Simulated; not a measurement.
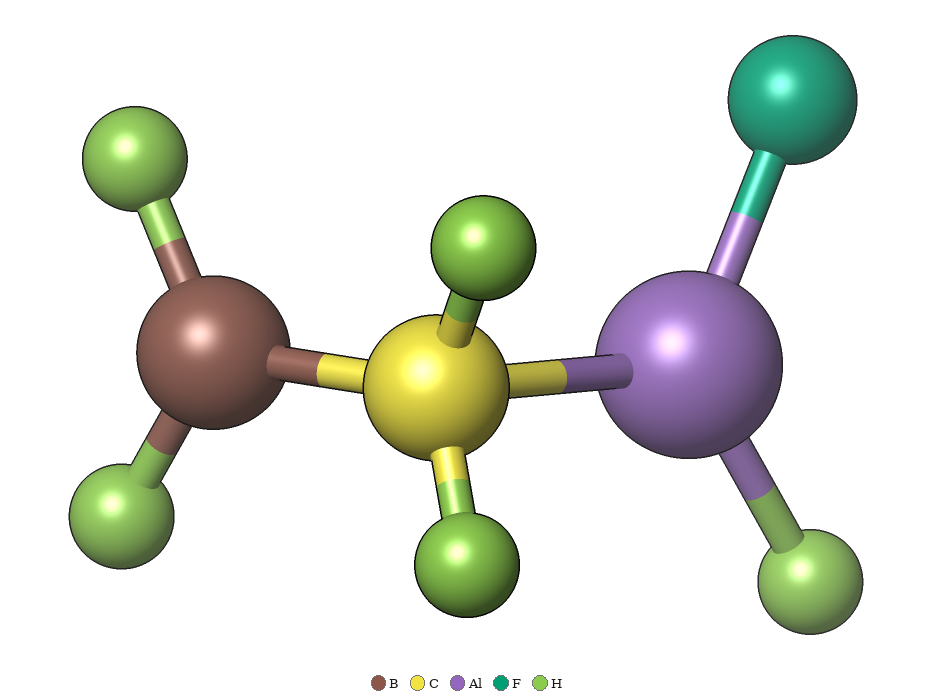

The geometry was computed by an optimisation with PBE0-D4/def2-TZVP. No frequency run is at hand to confirm it as a minimum. Method: RKS PBE0-D4/def2-TZVPP.

> What is the LUMO energy (Kohn–Sham orbital)?

−1.84 eV.

> Estimate the HOMO energy (Kohn–Sham orbital).

−8.56 eV.

> What is the dispersion correction?

−11.4 kJ/mol.

Run time: the PBE0-D4/def2-TZVPP run behind this (9 atoms in its input) took 2.9 s on 2 threads of Arm Neoverse V2. The host was shared with other jobs. The program was a development build.
